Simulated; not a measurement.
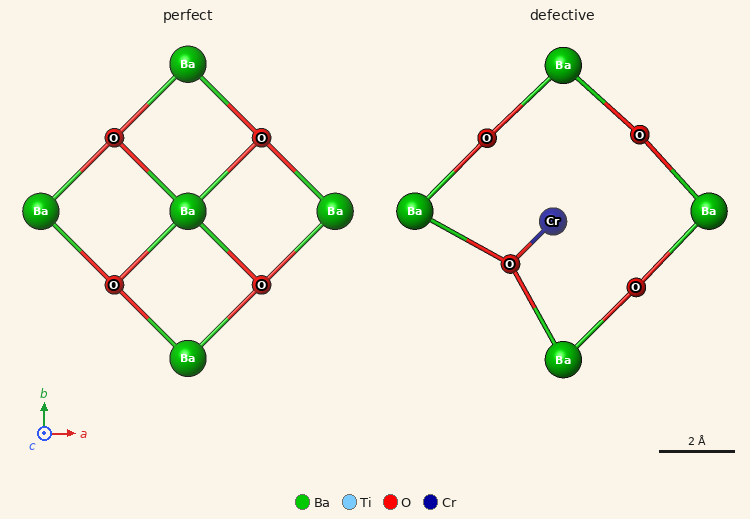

Left: perfect BaTiO3. Right: the same region with one point defect, after relaxing the atoms in a supercell of 40 sites. Style: ball-and-stick. Shown: the atoms within 5.4 Å of one point, in a slice 3.4 Å thick across the line of sight, along the c axis.

Theory: DFT, PBEsol, PAW, plane waves. (plane-wave cutoff 420 eV; k-point mesh 1 × 1 × 1; mesh shifted by (0.25, 0.25, 0.25); collinear spin) Fermi-Dirac smearing of 0.01 eV. A uniform background neutralises the charged cell. The axes drawn are those of the host's conventional cell.

Which defect is it?

Answer. A barium atom is replaced by chromium.

The charge state of the cell is +2.

How does the lattice respond?

Answer. In the host the Ba atom has 12 O at 2.81 Å; the Cr atom ends with 5 O at 1.87 to 2.01 Å. Of the host's atoms, an oxygen atom moves furthest from its site, by 0.81 Å. The Cr atom itself moves 1.12 Å from where it was put. The cell's net moment is 2.00 μB.

Limits of the set-up: the periodic images lie only 7.9 Å apart, so the values are limited by the cell's size; the cell is charged, on a uniform background, and energies carry no finite-size correction.

Cost: the PBEsol relaxation behind this (40 atoms in its input) took 18 s on one NVIDIA GB200 GPU, with 8 threads of Arm Neoverse V2. The command was `dft run in.yaml --threads 8 --pin off --max-ram 118750MiB --runs-dir r --events-out ev --progress --plain --backend cuda --devices 0, --max-vram 170GiB`. The machine was shared with other jobs. The program was a development build.
